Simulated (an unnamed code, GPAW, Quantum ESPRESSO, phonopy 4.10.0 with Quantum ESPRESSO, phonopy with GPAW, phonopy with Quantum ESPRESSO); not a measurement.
## CsH3Pb (Pm-3m): frozen phonons in the unit cell

Is this structure of CsH3Pb (Pm-3m) stable at the zone centre, and do the programs agree?

Program: Quantum ESPRESSO 7.5. Level of theory: DFT PBE, scalar-relativistic, plane waves, JTH PAW pseudopotentials (first level). Results are calculated unless marked as measured.

The structure was built from a prototype and need not be the compound's stable phase.

## Step 1: Set-up

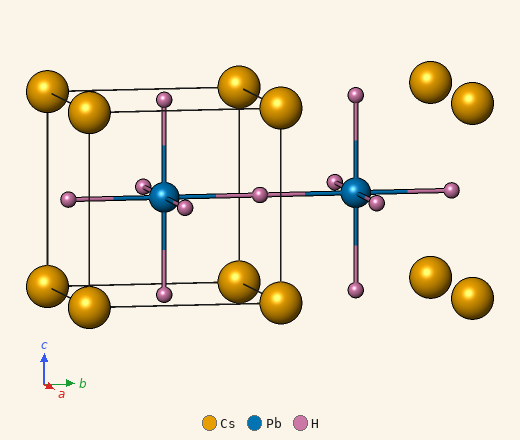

Start, viewed slightly off an axis; caesium orange, lead blue, hydrogen pink. 1×2×1 cells are drawn. Some periodic images of atoms are drawn too.

## Step 2: A first look

A cheap run with smearing and empty bands tells whether the crystal has a gap, which sets the smearing width and the k meshes later on.

This step: DFT PBE, scalar-relativistic, plane waves, PAW; PAW set soft_1 (unnamed code).

input.yaml reads:

```yaml
crystal:
  lattice:
    - [5.0246, 0.0, 0.0]
    - [0.0, 5.0246, 0.0]
    - [0.0, 0.0, 5.0246]
  atoms:
    - { symbol: Cs, position: [0.0, 0.0, 0.0] }
    - { symbol: Pb, position: [0.5, 0.5, 0.5] }
    - { symbol: H, position: [0.5, 0.5, 0.0] }
    - { symbol: H, position: [0.5, 0.0, 0.5] }
    - { symbol: H, position: [0.0, 0.5, 0.5] }
kpoints:
  mp_grid: { grid: [4, 4, 4] }
hamiltonian:
  xc: pbe
  pseudopotentials: { kind: paw, paw: { folder: soft_1 } }
scf:
  occupations: { method: gaussian, width: 0.1 }
output:
  forces: true
  stress: true
  eigenvalues: true
```

Launch:

```sh
$ dft run input.yaml --threads 4 --pin off --max-ram 9216MiB --backend cpu --events-out ev --progress --plain --runs-dir out
```

Numbers of over 12 decimals in the logs are rounded to 6 here.

Log:

```text
Engine: dft, aarch64-unknown-linux-gnu
Pseudopotentials: kind: paw
Pseudopotential: Cs, paw, valence charge 9, recommended cutoff 420 eV (normal), soft_1/Cs.paw
Pseudopotential: Pb, paw, valence charge 14, recommended cutoff 420 eV (normal), soft_1/Pb.paw
Pseudopotential: H, paw, valence charge 1, recommended cutoff 420 eV (normal), soft_1/H.paw
Functional definition: PBE
  parameter kappa = 0.804
  parameter beta = 0.066725
  exchange = pbe_x(kappa = kappa, mu = beta*pi^2/3)
  correlation = pbe_c(beta = beta)
Crystal: 5 atoms, lattice volume = 126.854 Å³
Basis set: ecut = 420 eV, 2517 PW (Γ), exchange–correlation on 72×72×72 points (8 copies of the dense FFT grid, shifted against one another)
Bands: 18, of which v1, the nominal top of the filled ones, is band 13 counted from 1 (12 counted from 0)
Symmetry: 48 space group operations
Space group: Pm-3m (ITA 221), of the structure as read, at distance tolerance 5.0e-5 Å
[...]
--- Forces (eV/Å), atoms counted from 1 ---
  atom   1  Cs    -0.00000000    -0.00000000     0.00000000
  atom   2  Pb     0.00000000     0.00000000     0.00000000
  atom   3  H      0.00000000     0.00000000    -0.00000000
  atom   4  H      0.00000000    -0.00000000    -0.00000000
  atom   5  H      0.00000000    -0.00000000     0.00000000
  max |Σ_I F_I| component: 8.30e-30 eV/Å
--- Stress (GPa, compression-positive) ---
       -2.646260       0.000000       0.000000
        0.000000      -2.646260       0.000000
        0.000000       0.000000      -2.646260
  P = ⅓ Tr σ = -2.6463 GPa (-26.463 kbar)
--- Band table (eV; the first three rows and the last of 10) ---
  k-point 0: bands = [... 9 lower, -4.7353, 2.5087, 2.5087, 3.7617, 4.8852, 4.8852, 4.8852, 8.5764, ... 1 higher]
  k-point 1: bands = [... 9 lower, -4.3315, 1.2944, 2.6000, 3.5681, 4.8347, 4.8347, 7.1353, 7.8262, ... 1 higher]
  k-point 2: bands = [... 9 lower, -4.0505, 0.4064, 2.7005, 3.8299, 4.7770, 4.7770, 7.2774, 7.8560, ... 1 higher]
  k-point 9: bands = [... 9 lower, -3.7986, 0.6116, 0.6116, 0.6116, 8.3184, 8.3184, 8.3184, 9.4800, ... 1 higher]
[key lines of the parts left out:]
SCF converged after 8 iterations
Free energy (F): -17626.493352 eV
Fermi energy:    4.299868 eV
```

Elapsed: 0.75 s, on 4 threads of Arm Neoverse V1, shared host; peak memory 0.38 GiB; 2.5 s of CPU time.

Numbers from this step:

| Item | Value |
| --- | --- |
| pressure | -2.646 GPa |
| gap on the k-mesh | 0.9471 eV |
| volume per atom | 25.37 Å³ |

A gap of 0.95 eV opens on this mesh, so the crystal is taken as an insulator; the start stands at -2.6 GPa.

## Step 3: The level's own cell, Quantum ESPRESSO PBE

A level has its own equilibrium cell, which is sought here; levels that aren't relaxed below take the first one's cell. Plane waves with JTH PAW potentials: the basis doesn't move with the atoms and converges with the cutoff.

This step: DFT PBE, scalar-relativistic, plane waves, JTH PAW pseudopotentials (Quantum ESPRESSO 7.5).

relax.py reads:

```python
import os
import numpy as np
from ase.io import read, write
from ase.calculators.espresso import Espresso, EspressoProfile
from ase.constraints import FixSymmetry
from ase.optimize import BFGS
from ase.filters import FrechetCellFilter

def calculator(label):
    return Espresso(profile=EspressoProfile(command='mpirun -n 4 pw.x -nk 4', pseudo_dir=os.path.abspath('pseudo')), directory=label,
                    pseudopotentials={'Cs': 'Cs.upf', 'Pb': 'Pb.upf', 'H': 'H.upf'}, kpts=(6, 6, 6),
                    input_data=dict(ecutwfc=54.0, ecutrho=270.0, occupations='smearing', smearing='gaussian', degauss=0.002, conv_thr=1e-10,
                                    mixing_beta=0.7, electron_maxstep=200, tprnfor=True, tstress=True, disk_io='none'))

atoms = read('POSCAR')
atoms.set_constraint(FixSymmetry(atoms, symprec=1e-3))
atoms.calc = calculator('relax')
opt = BFGS(FrechetCellFilter(atoms), trajectory='relax.traj')
if not opt.run(fmax=0.002, steps=80):
    raise RuntimeError('relaxation not converged')
print('cell', atoms.cell.cellpar().round(4), 'volume per atom', round(atoms.get_volume() / len(atoms), 4))
```

POSCAR reads:

```
Cs Pb H 
 1.0000000000000000
     5.0246000000000004    0.0000000000000000    0.0000000000000000
     0.0000000000000000    5.0246000000000004    0.0000000000000000
     0.0000000000000000    0.0000000000000000    5.0246000000000004
 Cs  Pb  H  
   1   1   3
Direct
  0.0000000000000000  0.0000000000000000  0.0000000000000000
  0.5000000000000000  0.5000000000000000  0.5000000000000000
  0.5000000000000000  0.5000000000000000  0.0000000000000000
  0.5000000000000000  0.0000000000000000  0.5000000000000000
  0.0000000000000000  0.5000000000000000  0.5000000000000000
```

Launch:

```sh
$ python relax.py
```

Log:

```text
[clock times left out]
Step          Energy          fmax
BFGS:    0   -17548.073970        0.485921
BFGS:    1   -17548.083472        0.476316
BFGS:    2   -17548.278240        0.195766
BFGS:    3   -17548.303475        0.043142
BFGS:    4   -17548.306475        0.003343
BFGS:    5   -17548.306600        0.000307
cell [ 4.7102  4.7102  4.7102 90.     90.     90.    ] volume per atom 20.8997
```

Relaxation path:

```tsv
step	energy less that of the first step (eV)	volume (Å³)
1	0.0000	126.85
2	-0.0095	126.33
3	-0.2043	112.04
4	-0.2295	103.04
5	-0.2325	104.61
6	-0.2326	104.50
```

```tsv
conventional cell, symmetrised	before	after	change
a (Å)	5.025	4.710	-6.3 %
b (Å)	5.025	4.710	-6.3 %
c (Å)	5.025	4.710	-6.3 %
volume (Å³/atom)	25.37	20.90	-17.6 %
```

The relaxed structure:

```
CELL_PARAMETERS angstrom
4.71017 0.00000 0.00000
0.00000 4.71017 0.00000
0.00000 0.00000 4.71017
ATOMIC_POSITIONS crystal
Cs 0.00000 0.00000 0.00000
Pb 0.50000 0.50000 0.50000
H 0.50000 0.50000 0.00000
H 0.50000 0.00000 0.50000
H 0.00000 0.50000 0.50000
```

Worked out from the results:

| Item | Value |
| --- | --- |
| volume per atom | 20.90 Å³ |

The cutoff is raised for this step, since the stress converges more slowly than the forces and a low one would shrink the cell.

## Step 4: Displaced cells, Quantum ESPRESSO PBE (own cell)

At the zone centre all cells move alike, so single atoms of the unit cell are moved, by 0.02 Å along the few directions that symmetry leaves unlike.

forces.py reads:

```python
import os
import numpy as np
from ase.io import read, write
from ase.calculators.espresso import Espresso, EspressoProfile
from glob import glob

def calculator(label):
    return Espresso(profile=EspressoProfile(command='mpirun -n 4 pw.x -nk 4', pseudo_dir=os.path.abspath('pseudo')), directory=label,
                    pseudopotentials={'Cs': 'Cs.upf', 'Pb': 'Pb.upf', 'H': 'H.upf'}, kpts=(6, 6, 6),
                    input_data=dict(ecutwfc=40.0, ecutrho=200.0, occupations='smearing', smearing='gaussian', degauss=0.002, conv_thr=1e-10,
                                    mixing_beta=0.7, electron_maxstep=200, tprnfor=True, tstress=False, disk_io='none'))

forces = []
for name in sorted(glob('POSCAR-*')):
    atoms = read(name, format='vasp')
    atoms.calc = calculator(name.replace('POSCAR', 'disp'))
    forces.append(atoms.get_forces())
    print(name, 'energy', round(atoms.get_potential_energy(), 6), 'eV  largest force', round(float(abs(forces[-1]).max()), 5), 'eV/A', flush=True)
np.save('forces.npy', np.array(forces))
```

POSCAR reads:

```
Cs Pb H 
 1.0000000000000000
     4.7101686000000011    0.0000000000000000    0.0000000000000000
     0.0000000000000000    4.7101686000000011    0.0000000000000000
     0.0000000000000000    0.0000000000000000    4.7101686000000011
 Cs  Pb  H  
   1   1   3
Direct
  0.0000000000000000  0.0000000000000000  0.0000000000000000
  0.4999999999999999  0.4999999999999999  0.4999999999999999
  0.4999999999999999  0.4999999999999999  0.0000000000000000
  0.4999999999999999  0.0000000000000000  0.4999999999999999
  0.0000000000000000  0.4999999999999999  0.4999999999999999
```

displace.py reads:

```python
import phonopy
from phonopy.interface.calculator import read_crystal_structure, write_supercells_with_displacements

cell, info = read_crystal_structure('POSCAR', interface_mode='vasp')
ph = phonopy.Phonopy(cell, supercell_matrix=[1, 1, 1], primitive_matrix='P')
ph.generate_displacements(distance=0.02)
write_supercells_with_displacements('vasp', ph.supercell, ph.supercells_with_displacements)
ph.save('phonopy_disp.yaml')
print(len(ph.supercells_with_displacements), 'displaced supercells of', len(ph.supercell), 'atoms')
```

Launch:

```sh
$ python displace.py
$ python forces.py
```

Log:

```text
POSCAR-001 energy -17548.231424 eV  largest force 0.02199 eV/A
POSCAR-002 energy -17548.23151 eV  largest force 0.04712 eV/A
POSCAR-003 energy -17548.231979 eV  largest force 0.05707 eV/A
```

The largest force components lie between 0.022 and 0.057 eV/Å. The forces are taken at 40 Ry, well under the cutoff of the relaxation, so they carry a larger basis error.

## Step 5: From forces to phonons, Quantum ESPRESSO PBE (own cell)

Forces over shifts give the constants, symmetry fills in the rest, and the drift of the forces is removed so that the acoustic modes vanish at Γ.

phonons.py reads:

```python
import numpy as np
import phonopy

ph = phonopy.load('phonopy_disp.yaml', produce_fc=False, is_nac=False)
f = np.load('forces.npy')
ph.forces = f - f.mean(axis=1, keepdims=True)
ph.produce_force_constants()
ph.symmetrize_force_constants()
ph.run_qpoints([[0, 0, 0]])
print('THz', np.round(ph.qpoints.frequencies[0], 3))
ph.set_irreps([0, 0, 0], degeneracy_tolerance=0.05)
ph.show_irreps()
```

Launch:

```sh
$ python phonons.py
```

Log:

```text
THz [-31.923 -31.923 -31.923  -0.      0.      0.      1.748   1.748   1.748
  10.366  10.366  10.366  12.783  12.783  12.783]

-------------------------------
  Irreducible representations
-------------------------------
q-point: [0. 0. 0.]
Point group: m-3m
Point group at q-point: m-3m

Original rotation matrices:

     1         2         3         4         5         6
 --------  --------  --------  --------  --------  --------
  1  0  0  -1  0  0   0 -1  0   0  1  0  -1  0  0   1  0  0
  0  1  0   0 -1  0   1  0  0  -1  0  0   0 -1  0   0  1  0
  0  0  1   0  0 -1   0  0  1   0  0 -1   0  0  1   0  0 -1

     7         8         9        10        11        12
 --------  --------  --------  --------  --------  --------
  0  1  0   0 -1  0   1  0  0  -1  0  0   0 -1  0   0  1  0
 -1  0  0   1  0  0   0 -1  0   0  1  0  -1  0  0   1  0  0
  0  0  1   0  0 -1   0  0 -1   0  0  1   0  0 -1   0  0  1

    13        14        15        16        17        18
 --------  --------  --------  --------  --------  --------
 -1  0  0   1  0  0   0  1  0   0 -1  0   0  0  1   0  0 -1
  0  1  0   0 -1  0   1  0  0  -1  0  0   1  0  0  -1  0  0
  0  0 -1   0  0  1   0  0 -1   0  0  1   0  1  0   0 -1  0

    19        20        21        22        23        24
 --------  --------  --------  --------  --------  --------
  0  0  1   0  0 -1   0  0  1   0  0 -1   0  0  1   0  0 -1
  0 -1  0   0  1  0  -1  0  0   1  0  0   0  1  0   0 -1  0
  1  0  0  -1  0  0   0 -1  0   0  1  0  -1  0  0   1  0  0

    25        26        27        28        29        30
 --------  --------  --------  --------  --------  --------
  0  0 -1   0  0  1   0  0 -1   0  0  1   0  0 -1   0  0  1
  1  0  0  -1  0  0   0 -1  0   0  1  0  -1  0  0   1  0  0
  0 -1  0   0  1  0  -1  0  0   1  0  0   0  1  0   0 -1  0

    31        32        33        34        35        36
 --------  --------  --------  --------  --------  --------
  0  0 -1   0  0  1   0  1  0   0 -1  0   1  0  0  -1  0  0
[...]
37        38        39        40        41        42
 --------  --------  --------  --------  --------  --------
[...]
43        44        45        46        47        48
 --------  --------  --------  --------  --------  --------
[...]
Transformation matrix:

 1.000  0.000  0.000
 0.000  1.000  0.000
 0.000  0.000  1.000

Rotation matrices after transformation matrix:

     E         i        C4        S4       C4^2       sgh
 --------  --------  --------  --------  --------  --------
[...]
C4        S4       C4^2       sgh       C2        sgd
 --------  --------  --------  --------  --------  --------
[...]
C4^2       sgh       C2        sgd       C3        S6
 --------  --------  --------  --------  --------  --------
[...]
C2        sgd       C3        S6        C4        S4
 --------  --------  --------  --------  --------  --------
[...]
C3        S6        C2        sgd       C3        S6
 --------  --------  --------  --------  --------  --------
[...]
C4        S4        C3        S6        C4        S4
 --------  --------  --------  --------  --------  --------
[...]
0  1  0   0 -1  0   0  0  1   0  0 -1   0  0  1   0  0 -1
  1  0  0  -1  0  0   1  0  0  -1  0  0   0 -1  0   0  1  0

    C3        S6        C2        sgd       C3        S6
 --------  --------  --------  --------  --------  --------
  0 -1  0   0  1  0  -1  0  0   1  0  0   0 -1  0   0  1  0
  0  0  1   0  0 -1   0  0  1   0  0 -1   0  0 -1   0  0  1
 -1  0  0   1  0  0   0  1  0   0 -1  0   1  0  0  -1  0  0

    C2        sgd       C3        S6        C4        S4
 --------  --------  --------  --------  --------  --------
 -1  0  0   1  0  0   0  1  0   0 -1  0   1  0  0  -1  0  0
  0  0 -1   0  0  1   0  0 -1   0  0  1   0  0 -1   0  0  1
  0 -1  0   0  1  0  -1  0  0   1  0  0   0  1  0   0 -1  0

Character table:

  1 ( -31.923): T1u
    ( 3,   0.0) ( 3, 180.0) ( 1,   0.0) ( 1, 180.0) ( 1, 180.0) ( 1,   0.0)
    ( 1,   0.0) ( 1, 180.0) ( 1, 180.0) ( 1,   0.0) ( 1, 180.0) ( 1,   0.0)
    ( 1, 180.0) ( 1,   0.0) ( 1, 180.0) ( 1,   0.0) ( 0,   0.0) ( 0,   0.0)
    ( 1, 180.0) ( 1,   0.0) ( 0,   0.0) ( 0,   0.0) ( 1,   0.0) ( 1, 180.0)
    ( 0,   0.0) ( 0,   0.0) ( 1, 180.0) ( 1,   0.0) ( 0,   0.0) ( 0,   0.0)
    ( 1,   0.0) ( 1, 180.0) ( 0,   0.0) ( 0,   0.0) ( 1,   0.0) ( 1, 180.0)
    ( 0,   0.0) ( 0,   0.0) ( 1, 180.0) ( 1,   0.0) ( 0,   0.0) ( 0,   0.0)
    ( 1, 180.0) ( 1,   0.0) ( 0,   0.0) ( 0,   0.0) ( 1,   0.0) ( 1, 180.0)

  4 (  -0.000): T1u
    ( 3,   0.0) ( 3, 180.0) ( 1,   0.0) ( 1, 180.0) ( 1, 180.0) ( 1,   0.0)
    ( 1,   0.0) ( 1, 180.0) ( 1, 180.0) ( 1,   0.0) ( 1, 180.0) ( 1,   0.0)
    ( 1, 180.0) ( 1,   0.0) ( 1, 180.0) ( 1,   0.0) ( 0,   0.0) ( 0,   0.0)
    ( 1, 180.0) ( 1,   0.0) ( 0,   0.0) ( 0,   0.0) ( 1,   0.0) ( 1, 180.0)
    ( 0,   0.0) ( 0,   0.0) ( 1, 180.0) ( 1,   0.0) ( 0,   0.0) ( 0,   0.0)
    ( 1,   0.0) ( 1, 180.0) ( 0,   0.0) ( 0,   0.0) ( 1,   0.0) ( 1, 180.0)
    ( 0,   0.0) ( 0,   0.0) ( 1, 180.0) ( 1,   0.0) ( 0,   0.0) ( 0,   0.0)
    ( 1, 180.0) ( 1,   0.0) ( 0,   0.0) ( 0,   0.0) ( 1,   0.0) ( 1, 180.0)

  7 (   1.748): T1u
[...]
10 (  10.366): T2u
[...]
13 (  12.783): T1u
    ( 3,   0.0) ( 3, 180.0) ( 1,   0.0) ( 1, 180.0) ( 1, 180.0) ( 1,   0.0)
    ( 1,   0.0) ( 1, 180.0) ( 1, 180.0) ( 1,   0.0) ( 1, 180.0) ( 1,   0.0)
    ( 1, 180.0) ( 1,   0.0) ( 1, 180.0) ( 1,   0.0) ( 0,   0.0) ( 0,   0.0)
    ( 1, 180.0) ( 1,   0.0) ( 0,   0.0) ( 0,   0.0) ( 1,   0.0) ( 1, 180.0)
    ( 0,   0.0) ( 0,   0.0) ( 1, 180.0) ( 1,   0.0) ( 0,   0.0) ( 0,   0.0)
    ( 1,   0.0) ( 1, 180.0) ( 0,   0.0) ( 0,   0.0) ( 1,   0.0) ( 1, 180.0)
    ( 0,   0.0) ( 0,   0.0) ( 1, 180.0) ( 1,   0.0) ( 0,   0.0) ( 0,   0.0)
    ( 1, 180.0) ( 1,   0.0) ( 0,   0.0) ( 0,   0.0) ( 1,   0.0) ( 1, 180.0)
```

Numbers from this step:

```yaml
highest_optical_zone_centre_mode_no_lo_to_term: 426.4 cm⁻¹
lowest_optical_zone_centre_mode: -1065 cm⁻¹
```

No LO-TO term; unit eigenvectors of the mass-weighted matrix. Modes at Γ, with each element's share of the kinetic energy (negative means imaginary):

```tsv
mode	frequency (cm⁻¹)	symmetry	Cs %	Pb %	H %
1	-1064.8	T1u	0	0	100
2	-1064.8	T1u	0	0	100
3	-1064.8	T1u	0	0	100
4	0.0	T1u	39	60	1
5	0.0	T1u	39	60	1
6	0.0	T1u	39	60	1
7	58.3	T1u	61	39	0
8	58.3	T1u	61	39	0
9	58.3	T1u	61	39	0
10	345.8	T2u	0	0	100
11	345.8	T2u	0	0	100
12	345.8	T2u	0	0	100
13	426.4	T1u	0	1	99
14	426.4	T1u	0	1	99
15	426.4	T1u	0	1	99
```

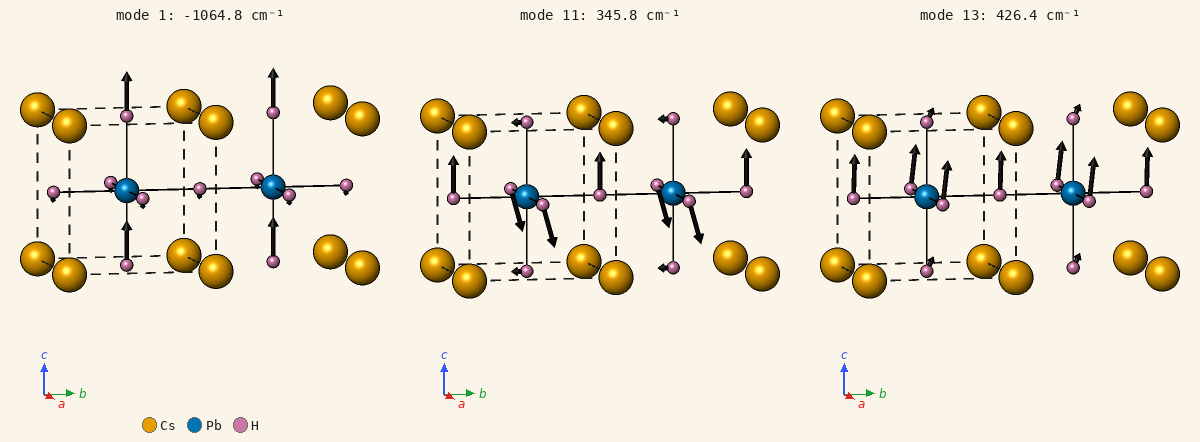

Displacement patterns of modes 1, 11 and 13 at Γ; arrows are exaggerated. 1×2×1 cells are drawn. Some periodic images of atoms are drawn too.

The lowest optical mode at Γ is imaginary, 1065i cm⁻¹.

## Step 6: Relaxing the cell, GPAW PBE

A level has its own equilibrium cell, which is sought here; levels that aren't relaxed below take the first one's cell. Plane waves don't move with the atoms and converge with the cutoff; the PAW setups add fixed atomic parts.

This step: DFT PBE, scalar-relativistic, plane waves, GPAW PAW setups (GPAW 26.7.0).

relax.py reads:

```python
import os
import numpy as np
from ase.io import read, write
from gpaw import GPAW, PW, FermiDirac
from ase.constraints import FixSymmetry
from ase.optimize import BFGS
from ase.filters import FrechetCellFilter

def calculator(label):
    return GPAW(mode=PW(850), xc='PBE', kpts={'size': (6, 6, 6), 'gamma': True}, occupations=FermiDirac(0.01),
                convergence={'forces': 1e-4, 'density': 1e-7}, maxiter=200, txt=label + '.txt')

atoms = read('POSCAR')
atoms.set_constraint(FixSymmetry(atoms, symprec=1e-3))
atoms.calc = calculator('relax')
opt = BFGS(FrechetCellFilter(atoms), trajectory='relax.traj')
if not opt.run(fmax=0.002, steps=80):
    raise RuntimeError('relaxation not converged')
print('cell', atoms.cell.cellpar().round(4), 'volume per atom', round(atoms.get_volume() / len(atoms), 4))
```

POSCAR is that of step 4.

Launch:

```sh
$ mpirun -n 4 gpaw python relax.py
```

Log:

```text
[clock times left out]
Step          Energy          fmax
BFGS:    0      -14.277480        0.002323
BFGS:    1      -14.277481        0.002267
BFGS:    2      -14.277483        0.000123
cell [ 4.7089  4.7089  4.7089 90.     90.     90.    ] volume per atom 20.8823
cell [ 4.7089  4.7089  4.7089 90.     90.     90.    ] volume per atom 20.8823
cell [ 4.7089  4.7089  4.7089 90.     90.     90.    ] volume per atom 20.8823
cell [ 4.7089  4.7089  4.7089 90.     90.     90.    ] volume per atom 20.8823
```

Little changed from the start: no atom moved by 0.005 Å and no cell edge by 0.1 %.

Numbers from this step:

```yaml
volume_per_atom: 20.88 Å³
```

Its volume is 0.1 % below that of the first level. The cutoff is raised for this step, since the stress converges more slowly than the forces and a low one would shrink the cell.

## Step 7: Forces on displaced atoms, GPAW PBE (own cell)

forces.py reads:

```python
import os
import numpy as np
from ase.io import read, write
from gpaw import GPAW, PW, FermiDirac
from glob import glob
from ase.parallel import parprint, world

def calculator(label):
    return GPAW(mode=PW(650), xc='PBE', kpts={'size': (6, 6, 6), 'gamma': True}, occupations=FermiDirac(0.01),
                convergence={'forces': 1e-4, 'density': 1e-7}, maxiter=200, txt=label + '.txt')

forces = []
for name in sorted(glob('POSCAR-*')):
    atoms = read(name, format='vasp')
    atoms.calc = calculator(name.replace('POSCAR', 'disp'))
    forces.append(atoms.get_forces())
    parprint(name, 'energy', round(atoms.get_potential_energy(), 6), 'eV  largest force', round(float(abs(forces[-1]).max()), 5), 'eV/A', flush=True)
if world.rank == 0:
    np.save('forces.npy', np.array(forces))
```

POSCAR reads:

```
Cs Pb H 
 1.0000000000000000
     4.7088664000000007    0.0000000000000000    0.0000000000000000
     0.0000000000000000    4.7088664000000007    0.0000000000000000
     0.0000000000000000    0.0000000000000000    4.7088664000000007
 Cs  Pb  H  
   1   1   3
Direct
  0.0000000000000000  0.0000000000000000  0.0000000000000000
  0.5000000000000000  0.5000000000000000  0.5000000000000000
  0.5000000000000000  0.5000000000000000  0.0000000000000000
  0.5000000000000000  0.0000000000000000  0.5000000000000000
  0.0000000000000000  0.5000000000000000  0.5000000000000000
```

displace.py is that of step 4.

Launch:

```sh
$ python displace.py
$ mpirun -n 4 gpaw python forces.py
```

Log:

```text
POSCAR-001 energy -14.271919 eV  largest force 0.02165 eV/A
POSCAR-002 energy -14.272038 eV  largest force 0.05158 eV/A
POSCAR-003 energy -14.272518 eV  largest force 0.06254 eV/A
```

Numbers from this step:

```
net force left over, by displaced cell : 0, 3.00e-5, 1.00e-5 eV/Å
```

The largest force components lie between 0.022 and 0.063 eV/Å. The forces are taken at 650 eV, well under the cutoff of the relaxation, so they carry a larger basis error.

(Part 1 of 2 ends here.)

[Host names and launcher messages were left out of these logs when they were recorded.]

[Logs are printed without paths, hosts, clocks, repeated set-up lines and the standing remarks that a program may print on its own settings, such as how far it seeks lower states.]

[Hosts, paths, dates, database ids (printed as entryN), source tags and the programs' standing remarks are cut or masked in the printed files.]
